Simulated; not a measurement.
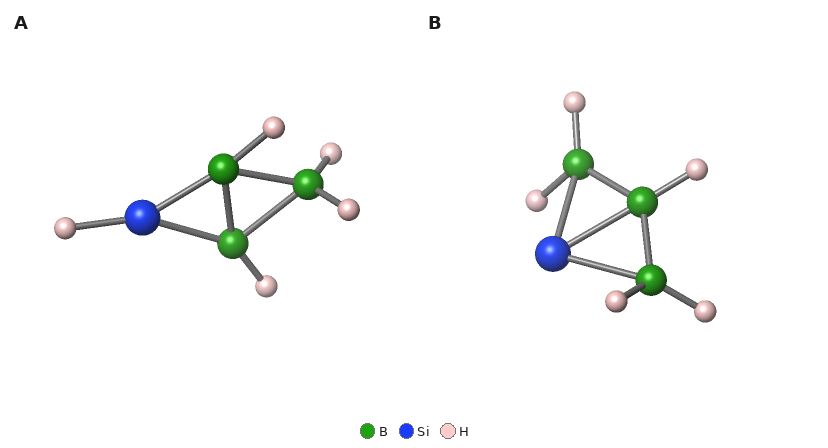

2 stationary structures of one formula. Geometries: PBE0-D4/def2-TZVP. Electronic energies: RHF-CCSD(T) (frozen core)/def2-TZVPP, without zero-point energy. No frequency run is at hand to confirm each as a minimum. Each is one conformer, not always the lowest.

### Rank them by energy, lowest first.

B is lowest; A lies 10.1 kcal/mol above it.

Give E(B) − E(A) in kcal/mol at these levels too: B3LYP-D4/def2-TZVPP; ωB97M-V/def2-TZVPP; PBE-D4/def2-TZVPP; PBE0-D4/def2-TZVPP; RHF-CCSD(T) (frozen core)/def2-TZVPP; r2SCAN-D4/def2-TZVPP.

```
                               level  E(B) − E(A) (kcal/mol)
                 B3LYP-D4/def2-TZVPP                   −13.1
                  ωB97M-V/def2-TZVPP                   −12.9
                   PBE-D4/def2-TZVPP                   −12.5
                  PBE0-D4/def2-TZVPP                   −10.9
RHF-CCSD(T) (frozen core)/def2-TZVPP                   −10.1
                r2SCAN-D4/def2-TZVPP                   −10.2
```

Timing: 12 timed runs behind this (inputs of 9 atoms) took 2.4 to 47 s of wall time each (median 4.1 s), on 2 threads of Arm Neoverse V2. For example: PBE-D4/def2-TZVPP (2 runs), 2.4 s each; CCSD(T)/def2-TZVPP (2 runs), 47 s each. Each time covers all that its run computed. The hosts were shared with other jobs. The program was a development build.
